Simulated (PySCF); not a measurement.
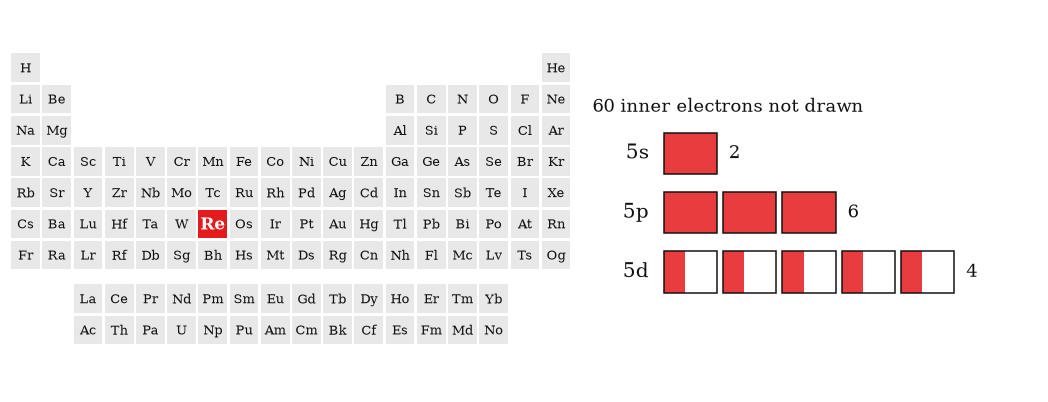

Left, the place of rhenium in the periodic table; right, the outer shells of the nominal configuration: a box for each of the 2l + 1 orbitals, shaded by the share of the shell that is filled, with the electron count at the right.

## Re³⁺: atomic calculation

- system: Re³⁺, configuration 1s2 2s2 2p6 3s2 3p6 3d10 4s2 4p6 4d10 4f14 5s2 5p6 5d4, multiplicity 5.
- method: unrestricted HF, aug-cc-pVDZ-PP with ECP60, scalar-relativistic core potential (PySCF)

### The input
```python
from pyscf import gto, scf, dft, mp, cc
mol = gto.M(atom="Re 0 0 0", charge=3, spin=4, symmetry="D2h",
            basis="aug-cc-pVDZ-PP",
            ecp="aug-cc-pVDZ-PP")
mf = scf.UHF(mol)
mf.irrep_nelec = {'Ag': (2, 1), 'B1g': (1, 0), 'B2g': (1, 0), 'B3g': (1, 0), 'B1u': (1, 1), 'B2u': (1, 1), 'B3u': (1, 1)}
mf.kernel()
```

The script is an equivalent of what the driver set up; the driver started from orbitals of its own, so the log can be shorter than this script's would be, and it computed the properties (radii, ⟨L²⟩, response) afterwards. It held the occupations shell by shell, which the script's counts by irreducible representation don't always enforce.

Hardware: 1 CPU thread, shared host.

### The program's output (extracts)
```
damping factor = 0
level_shift factor = 0
DIIS = <class 'pyscf.scf.diis.CDIIS'>
diis_start_cycle = 1
diis_space = 10
diis_damp = 0
SCF conv_tol = 1e-09
SCF conv_tol_grad = None
number electrons alpha = 8  beta = 4
cycle= 1 E= -76.0358603546515  delta_E= -0.00307  |g|= 0.0158  |ddm|= 0.0404
cycle= 2 E= -76.0359396994676  delta_E= -7.93e-05  |g|= 0.00284  |ddm|= 0.00701
cycle= 3 E= -76.0359444042671  delta_E= -4.7e-06  |g|= 0.000579  |ddm|= 0.00287
cycle= 4 E= -76.0359455686926  delta_E= -1.16e-06  |g|= 0.000285  |ddm|= 0.00197
cycle= 5 E= -76.0359459422645  delta_E= -3.74e-07  |g|= 2.1e-05  |ddm|= 0.00181
cycle= 6 E= -76.0359459433607  delta_E= -1.1e-09  |g|= 2.25e-06  |ddm|= 0.000104
cycle= 7 E= -76.0359459433674  delta_E= -6.69e-12  |g|= 3.2e-07  |ddm|= 8.16e-06
converged SCF energy = -76.0359459433674  <S^2> = 6.0023988  2S+1 = 5.0009594
```

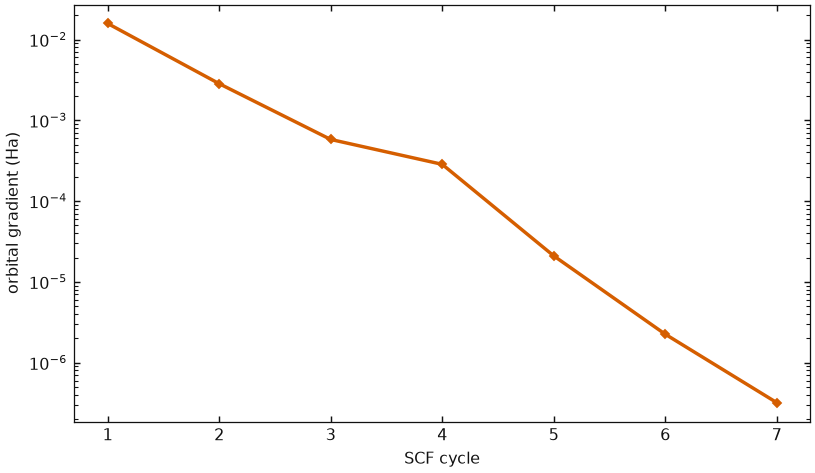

Convergence: orbital gradient against the SCF cycle. The residual falls at every step. It goes from 0.016 to 3.2×10⁻⁷ in 7 steps.

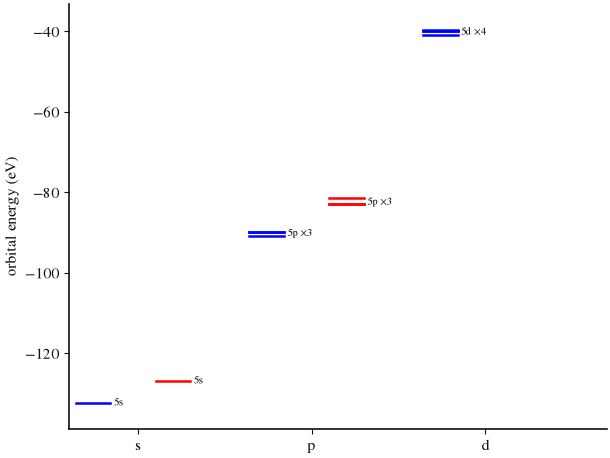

Orbital energies of the mean field, from the top down to −132.3 eV, by angular momentum, α spin at the left of each column and β at the right; ×n counts the orbitals under one label. The highest filled orbital is 5d α at −39.7 eV, the lowest empty one d α at −26.5 eV.

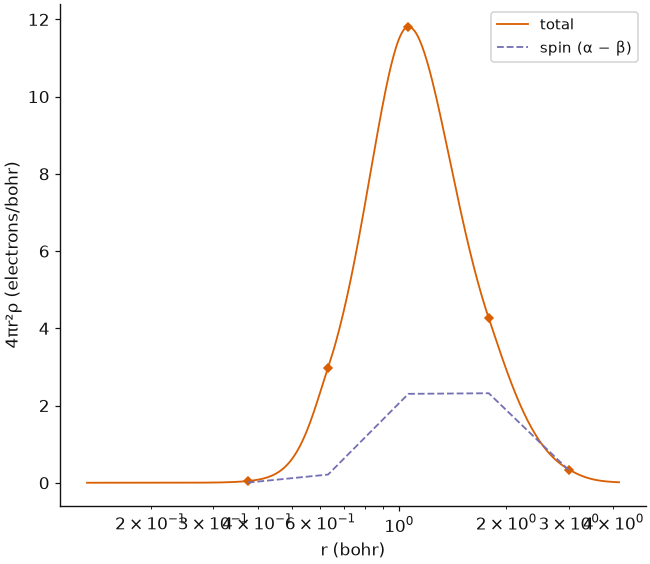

Spherically averaged radial density 4πr²ρ of the mean field (valence electrons alone, under a core potential) and its spin part; markers are the stored points, which are sparse, and the line is a monotone interpolation between them. The largest stored value is 11.8 electrons/bohr at r = 1.1 bohr. Root-mean-square radii of the shells: 5s 1.12, 5p 1.29, 5d 1.79 bohr.

### Key numbers

- outcome: converged
- total energy (valence electrons, under a core potential): −76.035946 hartree
- ⟨S²⟩: 6.002
- ⟨L²⟩: 6.02
- static polarisability: 6.95 bohr³
- C₆ of the like pair: 36.0 hartree bohr⁶
- SCF iterations: 7
- CPU time: 1.3 s (integrals apart)
